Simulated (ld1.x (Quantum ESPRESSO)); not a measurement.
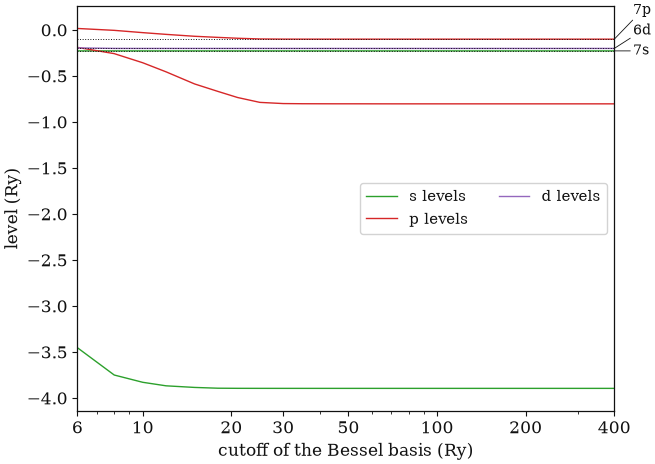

The pseudo-atom Hamiltonian at the reference potential is diagonalised in spherical Bessel functions (20 bohr box) up to the cutoff. Curves: the lowest levels of each channel that holds a bound state. Dotted lines: the all-electron valence levels.

Input of ld1.x (Quantum ESPRESSO) 7.5:

```
 &input
   title='Ra', zed=88., rel=0, dft='PZ', iswitch=3,
   config='[Rn] 6d0 7s2 7p0',
   nld=3, rlderiv=4.55, eminld=-2.0, emaxld=5.0, deld=0.02
 /
 &inputp
   pseudotype=2, tm=.true., lloc=-1, rcloc=2.55,
   nlcc=.true., rcore=2.32,
   file_pseudopw='Ra.UPF', file_wfcaegen='ae.wfc', file_wfcncgen='nc.wfc', file_beta='beta', file_chi='chi'
 /
3
7S  1  0   2.00   0.00  4.20  4.20  0.0
7P  2  1   0.00   0.00  3.40  3.40  0.0
6D  3  2   0.00   0.00  4.20  4.20  0.0
 &test
   configts(1)='6d0 7s2 7p0'
 /
```

Command:
```bash
ld1.x < Ra.in > Ra.out
```

Functional and relativity: LDA (PZ), non-relativistic.

Check the spectrum for spurious states.

Ghost states below the valence levels: s at -53.0 eV, p at -10.9 eV. A ghost is a curve that settles on no dotted line: a bound state with no counterpart among the valence levels. In Ry: s -3.90, p -0.80.

Read the all-electron valence levels.

7s: -0.23 Ry; 7p: -0.10 Ry; 6d: -0.20 Ry.

Does the ghost need a high cutoff to show?

The lowest s curve lies clearly below the lowest valence level of its channel already at the lowest cutoff, 6 Ry, and ends at -3.90 Ry.

Time and hardware: the run behind this took 1.9 s (wall time) on one thread (processor not recorded).
